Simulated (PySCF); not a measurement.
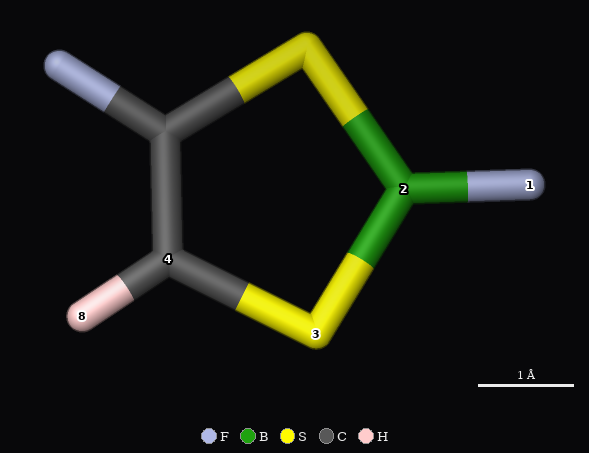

**Figure 1.** The input geometry (stick view, seen on its broad side; atoms are numbered from 1 in the order of the input). Bond lengths as drawn: B–F 1.32 Å, B–S 1.80 to 1.81 Å, C–C 1.34 Å, C–F 1.32 Å, C–H 1.09 Å and C–S 1.75 Å.

# C2HBF2S2: core-level calculation

- system: C2HBF2S2
- method: delta-SCF UKS B3LYP, pcX-2 on the ionised atom, pcseg-1 elsewhere, spin-free X2C (PySCF 2.14.0)

Figures and captions count atoms from 1; the log counts them from 0 in places.

What the program printed
```
ground state, core basis on atom 0 (F), 142 functions
  cycle   1  E = -1099.91327176  |g| = 6.42e-01
  cycle   2  E = -1099.78248929  |g| = 1.11e+00
  cycle   3  E = -1099.98234983  |g| = 7.56e-02
  cycle   4  E = -1099.98339046  |g| = 4.31e-02
  cycle   5  E = -1099.98382772  |g| = 1.33e-02
  cycle   6  E = -1099.98386550  |g| = 4.46e-03
  cycle   7  E = -1099.98387221  |g| = 1.19e-03
  cycle   8  E = -1099.98387132  |g| = 2.17e-04
  E(ground) = -1099.98368527 Eh
hole in F 1s of atom 0
  cycle   1  E = -1073.60599920  |g| = 2.60e+00
  cycle   2  E = -1073.43286336  |g| = 2.16e+00
[... 119 cycles left out ...]
  cycle   1  E = -1093.37178118  |g| = 1.52e+00
  cycle   2  E = -1093.01190322  |g| = 1.46e+00
  cycle   3  E = -1093.64904906  |g| = 5.00e-01
  cycle   4  E = -1093.77712465  |g| = 2.14e-01
  cycle   5  E = -1093.79728255  |g| = 9.61e-02
  cycle   6  E = -1093.80134911  |g| = 2.37e-02
  cycle   7  E = -1093.80158755  |g| = 5.01e-03
  cycle   8  E = -1093.80159869  |g| = 1.55e-03
  cycle   9  E = -1093.80159978  |g| = 6.19e-04
  cycle  10  E = -1093.80160053  |g| = 2.19e-04
  E(ion) = -1093.80128000 Eh   <S^2> = 0.7528   hole on atom = 1.001   binding energy = 170.582 eV
  2p3/2 = 170.085 eV   2p1/2 = 171.309 eV
```

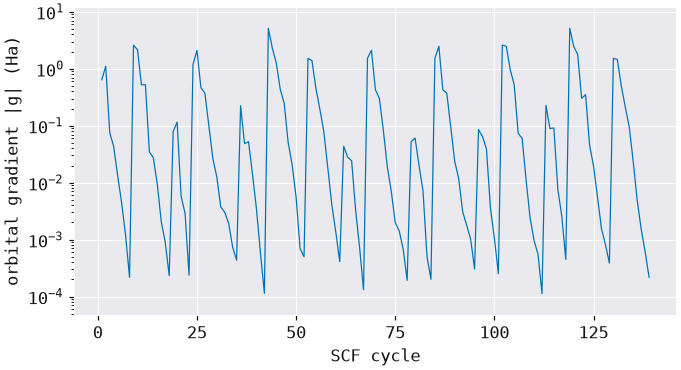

**Figure 2.** Convergence of the self-consistent field: orbital gradient |g| against the SCF cycle. All cycles printed in the log are drawn one after another.

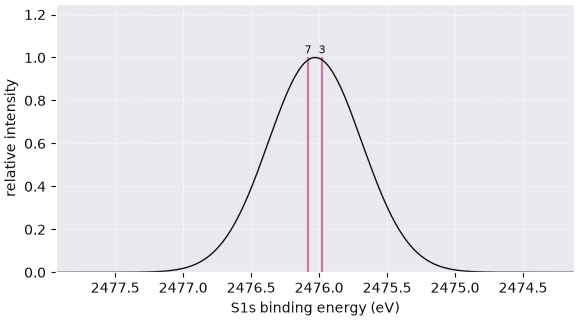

**Figure 3.** S1s binding energies by ΔSCF of the atoms computed, labelled by atom number, with a Gaussian envelope of 0.8 eV full width. They run from 2475.98 eV (atom 3) to 2476.08 eV (atom 7).

This output came from the following input.

Input file
```
{"job": {"kind": "xps", "xc": "B3LYP"}, "charge": 0, "multiplicity": 1}
F     -2.649105     0.537255    -1.052771
B     -1.442564     0.279631    -0.579504
S     -0.780449    -1.389112    -0.410310
C      0.750169    -0.864611     0.245359
C      0.941827     0.455553     0.403729
F      2.051130     0.981311     0.890275
S     -0.314190     1.592340    -0.043877
H      1.503975    -1.607684     0.507931
```

The first line tells a small driver script what to run in PySCF; the rest is the geometry in Å.

Launch command:
```bash
OMP_NUM_THREADS=1 python <driver script> task.json out
```

Key numbers

| quantity | value |
| --- | --- |
| outcome | converged |
| hardware | 1 CPU thread, shared host |
| wall time | 1.8 min |
| peak memory | 0.62 GiB |

Hardware used: one thread of Arm Neoverse N1. The machine was shared with other jobs.
